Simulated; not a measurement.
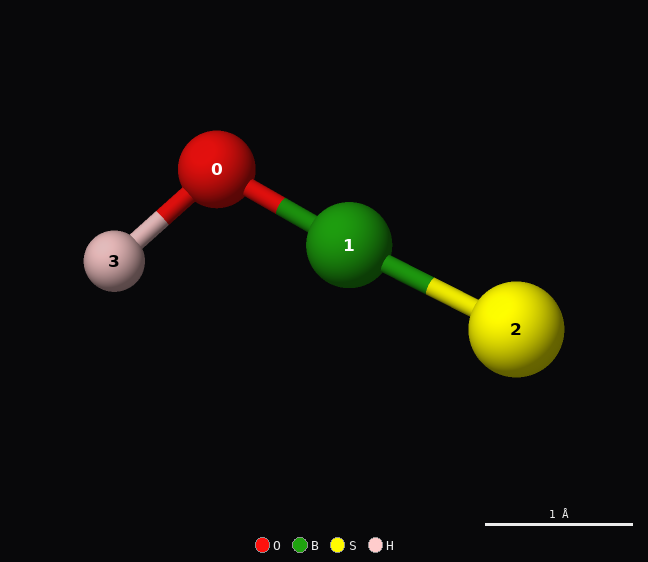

Starting geometry of the run. Atoms are numbered from 0, in the order of the input.

The calculation was set up as follows.

```yaml
crystal:
  periodic: [false, false, false]
  atoms:
    - {symbol: O, position_ang: [-0.271715, 0.460978, -0.631973]}
    - {symbol: B, position_ang: [0.308181, -0.155839, 0.037605]}
    - {symbol: S, position_ang: [1.068902, -0.909542, 0.813355]}
    - {symbol: H, position_ang: [-1.105368, 0.604402, -0.218987]}
basis:
  gaussian: {orbitals: def2-SVP}
hamiltonian: {xc: pbe, dispersion: d4}
relax: {f_tol: 0.03, max_steps: 250}
```

It was started with:

```sh
dft run in.yaml --threads 2 --pin off --events-out ev --progress --plain --max-ram 4352MiB
```

Output (its end):

```
mean field -13563.42761104 eV, -498.4467710842 hartree, gradient 5.2e-5 eV, S^2 0.000000; 1 other end points of the search recorded, 0 dependent functions left out
the calculation of the forces begins
reference -13563.42763449 eV, -498.4467719462 hartree; 15, 15 occupied and 36, 36 virtual orbitals, 560 factors
Total energy: -13563.48949380 eV, -498.4490452339 hartree
Atom 0 at    -0.410105     0.558720    -0.700237 Å, force    -0.000585    -0.000379     0.001177 eV/Å
Atom 1 at     0.361764    -0.196466     0.069185 Å, force     0.000289     0.000614    -0.001372 eV/Å
Atom 2 at     1.346261    -1.124631     0.985691 Å, force     0.000599    -0.000746     0.000893 eV/Å
Atom 3 at    -1.297921     0.762376    -0.354639 Å, force    -0.000303     0.000510    -0.000698 eV/Å
Dipole moment:    -0.590273     0.319739    -0.111361 e Å
```

The run behind this (4 atoms in its input) needed 4.4 s on 2 threads of Arm Neoverse V1. The host was shared with other jobs. The program was a development build.
